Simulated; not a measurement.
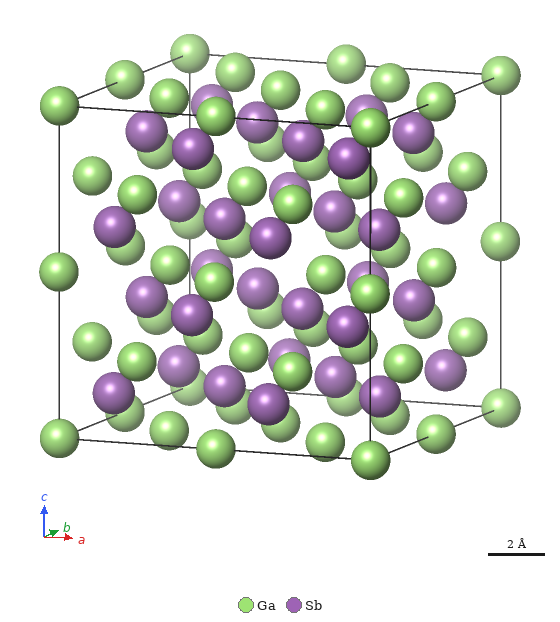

Figure 1. The input geometry (spheres-only view of the cell of the calculation, seen slightly off an axis). An atom can appear more than once, as a periodic image.

## Run report: Ga$_{31}$Sb$_{32}$, geometry relaxation (part 1 of 3)

System: Ga$_{31}$Sb$_{32}$ (defect cell, 63 atoms in the cell).
Method: DFT, PBEsol, PAW, plane waves.

Input:
```yaml
crystal:
  lattice:
    - [12.226787, 0.000000, 0.000000]
    - [0.000000, 12.226787, 0.000000]
    - [0.000000, 0.000000, 12.226787]
  atoms:
    - { symbol: Ga, position: [0.999513, 0.003086, 0.999121] }
    - { symbol: Ga, position: [0.999279, 0.998780, 0.500335] }
    - { symbol: Ga, position: [0.001604, 0.499601, 0.999877] }
    - { symbol: Ga, position: [0.003144, 0.499790, 0.500677] }
    - { symbol: Ga, position: [0.503502, 0.999928, 0.001130] }
    - { symbol: Ga, position: [0.498720, 0.998605, 0.502855] }
    - { symbol: Ga, position: [0.501422, 0.500371, 0.001242] }
    - { symbol: Ga, position: [0.249204, 0.248360, 0.000417] }
    - { symbol: Ga, position: [0.251775, 0.248220, 0.498576] }
    - { symbol: Ga, position: [0.251449, 0.749398, 0.999110] }
    - { symbol: Ga, position: [0.252392, 0.749510, 0.499458] }
    - { symbol: Ga, position: [0.750701, 0.249403, 0.998355] }
    - { symbol: Ga, position: [0.751516, 0.251458, 0.502147] }
    - { symbol: Ga, position: [0.748995, 0.749352, 0.000447] }
    - { symbol: Ga, position: [0.750329, 0.750355, 0.502215] }
    - { symbol: Ga, position: [0.250103, 0.998358, 0.247011] }
    - { symbol: Ga, position: [0.251094, 0.999574, 0.749089] }
    - { symbol: Ga, position: [0.251770, 0.500221, 0.248508] }
    - { symbol: Ga, position: [0.250786, 0.498774, 0.747291] }
    - { symbol: Ga, position: [0.749652, 0.000072, 0.249696] }
    - { symbol: Ga, position: [0.749741, 0.001187, 0.752534] }
    - { symbol: Ga, position: [0.750346, 0.500954, 0.251330] }
    - { symbol: Ga, position: [0.750577, 0.497653, 0.749156] }
    - { symbol: Ga, position: [0.001818, 0.247532, 0.251404] }
    - { symbol: Ga, position: [0.002099, 0.249243, 0.749803] }
    - { symbol: Ga, position: [0.998637, 0.750715, 0.251758] }
    - { symbol: Ga, position: [0.997645, 0.750732, 0.749934] }
    - { symbol: Ga, position: [0.504753, 0.248799, 0.251415] }
    - { symbol: Ga, position: [0.499644, 0.248877, 0.751601] }
    - { symbol: Ga, position: [0.501711, 0.749650, 0.249279] }
    - { symbol: Ga, position: [0.500354, 0.747886, 0.748649] }
    - { symbol: Sb, position: [0.122498, 0.125601, 0.123827] }
    - { symbol: Sb, position: [0.125551, 0.124952, 0.624241] }
    - { symbol: Sb, position: [0.122607, 0.623540, 0.126641] }
    - { symbol: Sb, position: [0.123294, 0.625793, 0.622904] }
    - { symbol: Sb, position: [0.621254, 0.122244, 0.124082] }
    - { symbol: Sb, position: [0.626025, 0.126445, 0.623137] }
    - { symbol: Sb, position: [0.625764, 0.625101, 0.127377] }
    - { symbol: Sb, position: [0.622994, 0.624562, 0.624925], spin: 0.25 }
    - { symbol: Sb, position: [0.375106, 0.372646, 0.122962] }
    - { symbol: Sb, position: [0.374435, 0.374033, 0.625975], spin: 0.25 }
    - { symbol: Sb, position: [0.373117, 0.873727, 0.124401] }
    - { symbol: Sb, position: [0.374741, 0.875668, 0.624476] }
    - { symbol: Sb, position: [0.873654, 0.374586, 0.124473] }
    - { symbol: Sb, position: [0.872303, 0.372605, 0.626053] }
    - { symbol: Sb, position: [0.874309, 0.876711, 0.124313] }
    - { symbol: Sb, position: [0.876268, 0.875755, 0.626399] }
    - { symbol: Sb, position: [0.374150, 0.124813, 0.375396] }
    - { symbol: Sb, position: [0.376186, 0.126992, 0.875059] }
    - { symbol: Sb, position: [0.375822, 0.625959, 0.376639], spin: 0.25 }
    - { symbol: Sb, position: [0.374156, 0.626029, 0.876160] }
    - { symbol: Sb, position: [0.874870, 0.123881, 0.373499] }
    - { symbol: Sb, position: [0.876562, 0.128801, 0.879062] }
    - { symbol: Sb, position: [0.877364, 0.626199, 0.374261] }
    - { symbol: Sb, position: [0.876035, 0.625568, 0.877585] }
    - { symbol: Sb, position: [0.124329, 0.374422, 0.374410] }
    - { symbol: Sb, position: [0.123788, 0.374509, 0.872338] }
    - { symbol: Sb, position: [0.123368, 0.876530, 0.375459] }
    - { symbol: Sb, position: [0.122993, 0.877754, 0.871778] }
    - { symbol: Sb, position: [0.625103, 0.372927, 0.372302], spin: 0.25 }
    - { symbol: Sb, position: [0.627176, 0.374146, 0.876741] }
    - { symbol: Sb, position: [0.625739, 0.874860, 0.373276] }
    - { symbol: Sb, position: [0.622299, 0.872492, 0.874375] }
  symmetry: { detect: false }
kpoints:
  mp_grid: { grid: [1, 1, 1], shift: [0.25, 0.25, 0.25] }
hamiltonian:
  xc: pbesol
magnetization:
  spin_polarized: true
scf:
  occupations: { method: fermi_dirac, width: 0.01 }
relax:
  f_tol: 0.03
  max_steps: 80
  escape_saddle: false
  adjacent_minimum: "off"
output:
  forces: true
  eigenvalues: true
  populations: true
  write_density: true
  write_potential: true
  elf: true
  volumetric_format: npy
```

Run on 1 × NVIDIA H100 80GB HBM3, 4 threads of AMD EPYC, 65 GiB of memory available, shared host.

Run as:
```bash
dft run in.yaml --threads 4 --pin off --max-ram 61750MiB --runs-dir r --events-out ev --progress --plain --backend cuda --devices 0, --max-vram 37GiB
```

The program's output:
```
Pseudopotentials: kind: paw
Functional definition: PBEsol
  exchange = pbesol_x
  correlation = pbesol_c
Crystal: 63 atoms, lattice volume = 1827.835 Å³
Basis set: ecut = 420 eV, 35729 PW (Γ), exchange–correlation on 180×180×180 points (8 copies of the dense FFT grid, shifted against one another)
Bands: 531, of which v1, the nominal top of the filled ones, is band 442 counted from 1 (441 counted from 0)
Symmetry: 1 space group operations
k-points: 1
Non-local potential: Ga, projectors of the file, l = 0: 2, l = 1: 2, l = 2: 3, l = 3: 1
Non-local potential: Sb, projectors of the file, l = 0: 2, l = 1: 2, l = 2: 2, l = 3: 2
PAW form: soft (Blöchl's): semilocal exchange-correlation on the pseudo side does not see the compensation charge
PAW frozen core: Ga, regenerated for the run's functional, and the local potential with it (the file was generated under x = pbe(κ = 0.804, μ = 0.2195149727645171), c = pbe(β = 0.06672455060314922))
PAW frozen core: Sb, regenerated for the run's functional, and the local potential with it (the file was generated under x = pbe(κ = 0.804, μ = 0.2195149727645171), c = pbe(β = 0.06672455060314922))
PAW one-centre angular grid: Ga, 590 points (default); XC on 64 Gauss nodes
PAW one-centre angular grid: Sb, 590 points (default); XC on 64 Gauss nodes
Initial density: superposition of atomic densities (chi_scale 0.1, normalization cell)
Starting moments: Σ|m| = 1 μB on 4 of 63 sites
Initial wavefunctions: pseudopotential atomic-orbital guess
Functional: x = pbesol(κ = 0.804, μ = 0.12345679012345678), c = pbesol(β = 0.046)
iter 1 solved again at ethr=1.28e-3 eV; its pass at ethr=3.10e-3 eV (dr2=1.13e1 eV) is discarded
SCF iter   1: F=—  HF=-321105.255454 eV  |F-HF|=—  |Δ(HF+E_count)|=         —  Δρ=1.35e-2 (↑1.35e-2 ↓1.33e-2)  dr2=1.13e1  dr2_m=1.82e-1  M=0.736 μB ∫|m|=0.754 μB  β_m=0.30  ethr=1.28e-3  ⟨swp⟩=2.0  Hψ=5124  notcnv=0
preconditioner: auto → Resta (q_TF=auto, 2.417 Å⁻¹)  ε∞=3.4  [insulator: Δε(μ)=0.031 eV  Ē_g=13.258 eV  σ=0.010 eV  W_gap=0.64  n_scr=460 (ndim 8)  ℏωp=20.6 eV  f_vac=0.010  D(μ)=38.10/eV (n_scr^D=250)  ε∞_Penn≈3.4]
spin=Collinear: Resta preconditioning applied to the charge; magnetization (m = ρ↑ − ρ↓) channel mixes plain (no charge-response kernel on spin).
SCF iter   2: F=—  HF=-321104.018201 eV  |F-HF|=—  |Δ(HF+E_count)|=    1.24e0  Δρ=1.01e-2 (↑1.01e-2 ↓1.00e-2)  dr2=6.12e0  dr2_m=9.06e-2  M=0.936 μB ∫|m|=0.946 μB  β_m=0.30  ethr=1.28e-3  ⟨swp⟩=2.0  Hψ=1238  notcnv=0
preconditioner: auto → Kerker (q_TF=auto, 2.417 Å⁻¹)  [metal: Δε(μ)=0.016 eV  Ē_g=13.426 eV  σ=0.010 eV  W_gap=0.39  n_scr=460 (ndim 8)  ℏωp=20.6 eV  f_vac=0.014  D(μ)=45.65/eV (n_scr^D=304)]
spin=Collinear: Kerker preconditioning applied to the charge; magnetization (m = ρ↑ − ρ↓) channel mixes plain (no charge-response kernel on spin).
SCF iter   3: F=—  HF=-321103.083231 eV  |F-HF|=—  |Δ(HF+E_count)|=   9.35e-1  Δρ=3.11e-3 (↑3.11e-3 ↓3.10e-3)  dr2=1.10e0  dr2_m=4.52e-2  M=0.942 μB ∫|m|=0.956 μB  β_m=0.30  ethr=6.93e-4  ⟨swp⟩=3.5  Hψ=2088  notcnv=0  defer=83
SCF iter   4: F=—  HF=-321102.995593 eV  |F-HF|=—  |Δ(HF+E_count)|=   8.76e-2  Δρ=1.61e-3 (↑1.61e-3 ↓1.57e-3)  dr2=4.76e-1  dr2_m=2.32e-2  M=0.985 μB ∫|m|=1.007 μB  β_m=0.30  ethr=1.24e-4  ⟨swp⟩=2.0  Hψ=1635  notcnv=0  defer=166
SCF iter   5: F=—  HF=-321102.978136 eV  |F-HF|=—  |Δ(HF+E_count)|=   1.75e-2  Δρ=1.17e-3 (↑1.17e-3 ↓1.02e-3)  dr2=1.29e-1  dr2_m=1.25e-2  M=0.994 μB ∫|m|=1.035 μB  β_m=0.30  ethr=5.39e-5  ⟨swp⟩=2.0  Hψ=1056  notcnv=0  defer=166
SCF iter   6: F=—  HF=-321102.981388 eV  |F-HF|=—  |Δ(HF+E_count)|=   3.25e-3  Δρ=8.47e-4 (↑8.47e-4 ↓7.42e-4)  dr2=3.43e-2  dr2_m=6.56e-3  M=0.997 μB ∫|m|=1.049 μB  β_m=0.30  ethr=1.46e-5  ⟨swp⟩=2.0  Hψ=1472  notcnv=0  defer=166
SCF iter   7: F=—  HF=-321102.979784 eV  |F-HF|=—  |Δ(HF+E_count)|=   1.60e-3  Δρ=5.34e-4 (↑4.49e-4 ↓5.34e-4)  dr2=8.16e-3  dr2_m=3.22e-3  M=0.997 μB ∫|m|=1.047 μB  β_m=0.30  ethr=3.89e-6  ⟨swp⟩=2.0  Hψ=1955  notcnv=0  defer=166
SCF iter   8: F=—  HF=-321102.981559 eV  |F-HF|=—  |Δ(HF+E_count)|=   1.77e-3  Δρ=3.93e-4 (↑3.38e-4 ↓3.93e-4)  dr2=5.26e-3  dr2_m=1.77e-3  M=0.998 μB ∫|m|=1.061 μB  β_m=0.30  ethr=9.25e-7  ⟨swp⟩=1.5  Hψ=1295  notcnv=0  defer=166
SCF iter   9: F=—  HF=-321102.981436 eV  |F-HF|=—  |Δ(HF+E_count)|=   1.23e-4  Δρ=2.66e-4 (↑2.49e-4 ↓2.66e-4)  dr2=1.17e-3  dr2_m=9.90e-4  M=0.998 μB ∫|m|=1.071 μB  β_m=0.30  ethr=5.96e-7  ⟨swp⟩=2.0  Hψ=1523  notcnv=0  defer=166
SCF iter  10: F=—  HF=-321102.982142 eV  |F-HF|=—  |Δ(HF+E_count)|=   7.06e-4  Δρ=2.10e-4 (↑2.10e-4 ↓1.82e-4)  dr2=7.56e-4  dr2_m=5.89e-4  M=0.999 μB ∫|m|=1.081 μB  β_m=0.30  ethr=1.32e-7  ⟨swp⟩=2.0  Hψ=1614  notcnv=0  defer=166
SCF iter  11: F=—  HF=-321102.982539 eV  |F-HF|=—  |Δ(HF+E_count)|=   3.97e-4  Δρ=1.53e-4 (↑1.53e-4 ↓1.40e-4)  dr2=1.57e-4  dr2_m=3.38e-4  M=0.999 μB ∫|m|=1.087 μB  β_m=0.30  ethr=8.56e-8  ⟨swp⟩=2.0  Hψ=1778  notcnv=0  defer=166
SCF iter  12: F=—  HF=-321102.982740 eV  |F-HF|=—  |Δ(HF+E_count)|=   2.00e-4  Δρ=1.12e-4 (↑1.12e-4 ↓1.12e-4)  dr2=7.05e-5  dr2_m=2.02e-4  M=0.999 μB ∫|m|=1.092 μB  β_m=0.30  ethr=1.78e-8  ⟨swp⟩=2.0  Hψ=1614  notcnv=0  defer=166
SCF iter  13: F=—  HF=-321102.982910 eV  |F-HF|=—  |Δ(HF+E_count)|=   1.70e-4  Δρ=9.01e-5 (↑8.34e-5 ↓9.01e-5)  dr2=1.74e-5  dr2_m=1.23e-4  M=0.999 μB ∫|m|=1.096 μB  β_m=0.30  ethr=2.55e-9  ⟨swp⟩=18.5  Hψ=11068  notcnv=0
SCF iter  14: F=—  HF=-321102.983015 eV  |F-HF|=—  |Δ(HF+E_count)|=   1.06e-4  Δρ=7.15e-5 (↑7.15e-5 ↓6.88e-5)  dr2=1.87e-5  dr2_m=8.08e-5  M=0.999 μB ∫|m|=1.100 μB  β_m=0.30  ethr=1.97e-9  ⟨swp⟩=11.5  Hψ=9468  notcnv=0
Mixer restart at iter 14: flushing history
spin-set hold released at iteration 14 (site moments contracting): the magnetisation degrees of freedom join the quasi-Newton model from the next iteration; the mixer history was flushed
SCF iter  15: F=—  HF=-321102.983094 eV  |F-HF|=—  |Δ(HF+E_count)|=   7.84e-5  Δρ=5.97e-5 (↑5.97e-5 ↓5.50e-5)  dr2=2.27e-5  dr2_m=5.36e-5  M=0.999 μB ∫|m|=1.104 μB  β_m=0.61  ethr=1.97e-9  ⟨swp⟩=11.0  Hψ=8762  notcnv=0
preconditioner: auto → Resta (q_TF=auto, 2.417 Å⁻¹)  ε∞=3.3  [insulator: Δε(μ)=0.043 eV  Ē_g=13.555 eV  σ=0.010 eV  W_gap=0.80  n_scr=460 (ndim 8)  ℏωp=20.6 eV  f_vac=0.072  D(μ)=18.45/eV (n_scr^D=80)  ε∞_Penn≈3.3]
spin=Collinear: Resta preconditioning applied to the charge; magnetization (m = ρ↑ − ρ↓) channel mixes plain (no charge-response kernel on spin).
SCF iter  16: F=—  HF=-321102.983262 eV  |F-HF|=—  |Δ(HF+E_count)|=   1.69e-4  Δρ=1.79e-5 (↑1.40e-5 ↓1.79e-5)  dr2=3.16e-5  dr2_m=3.20e-6  M=0.999 μB ∫|m|=1.114 μB  β_m=0.62  ethr=1.97e-9  ⟨swp⟩=3.0  Hψ=2010  notcnv=0
SCF iter  17: F=—  HF=-321102.983270 eV  |F-HF|=—  |Δ(HF+E_count)|=   7.84e-6  Δρ=1.30e-5 (↑1.30e-5 ↓8.02e-6)  dr2=7.97e-6  dr2_m=1.53e-6  M=0.999 μB ∫|m|=1.116 μB  β_m=0.75  ethr=1.97e-9  ⟨swp⟩=10.5  Hψ=7688  notcnv=0
SCF iter  18: F=—  HF=-321102.983274 eV  |F-HF|=—  |Δ(HF+E_count)|=   3.62e-6  Δρ=6.80e-6 (↑6.80e-6 ↓3.92e-6)  dr2=3.71e-6  dr2_m=3.50e-7  M=0.999 μB ∫|m|=1.116 μB  β_m=0.65  ethr=9.03e-10  ⟨swp⟩=9.5  Hψ=8083  notcnv=0
SCF iter  19: F=-321102.983274 eV  HF=-321102.983274 eV  |F-HF|=2.19e-7  |Δ(HF+E_count)|=   4.80e-7  Δρ=2.61e-6 (↑2.61e-6 ↓2.11e-6)  dr2=4.42e-7  dr2_m=7.38e-8  M=0.999 μB ∫|m|=1.116 μB  ethr=4.20e-10  ⟨swp⟩=12.5  Hψ=8916  notcnv=0
relax step   1: F+E_penalty+E_count = -321102.98327405 eV  Δ(F+E_penalty+E_count) = +0.000e0 eV  max|allowed force component| = 6.997e-1 eV/Å  Δτ_max = 0.0000 Å  (19 SCF iters, dr2 threshold 2.25e-5 eV, accepted)
Initial density: handed on by an earlier stage of this run
Starting moments: Σ|m| = 1 μB on 4 of 63 sites; this step starts from the density that it was given
Initial wavefunctions: those handed on with the density
preconditioner: auto → Resta (q_TF=auto, 2.417 Å⁻¹)  ε∞=3.3  [insulator: Δε(μ)=0.023 eV  Ē_g=13.542 eV  σ=0.010 eV  W_gap=0.51  n_scr=460 (ndim 8)  ℏωp=20.6 eV  f_vac=0.070  D(μ)=37.27/eV (n_scr^D=202)  ε∞_Penn≈3.3]
spin=Collinear: Resta preconditioning applied to the charge; magnetization (m = ρ↑ − ρ↓) channel mixes plain (no charge-response kernel on spin).
relax step   2: F+E_penalty+E_count = -321103.61333284 eV  Δ(F+E_penalty+E_count) = -6.301e-1 eV  max|allowed force component| = 3.854e-1 eV/Å  Δτ_max = 0.1950 Å  (10 SCF iters, dr2 threshold 3.06e-5 eV, accepted)
preconditioner: auto → Kerker (q_TF=auto, 2.417 Å⁻¹)  [metal: Δε(μ)=0.015 eV  Ē_g=13.525 eV  σ=0.010 eV  W_gap=0.35  n_scr=460 (ndim 8)  ℏωp=20.6 eV  f_vac=0.070  D(μ)=44.34/eV (n_scr^D=256)]
spin=Collinear: Kerker preconditioning applied to the charge; magnetization (m = ρ↑ − ρ↓) channel mixes plain (no charge-response kernel on spin).
relax step   3: F+E_penalty+E_count = -321103.87103490 eV  Δ(F+E_penalty+E_count) = -2.577e-1 eV  max|allowed force component| = 2.048e-1 eV/Å  Δτ_max = 0.1985 Å  (8 SCF iters, dr2 threshold 9.28e-6 eV, accepted)
```

Timing: the PBEsol relaxation behind this (63 atoms in its input) needed 39 s on one NVIDIA H100 GPU, with 4 threads of AMD EPYC 7R13. The machine was shared, and the program was a development build.
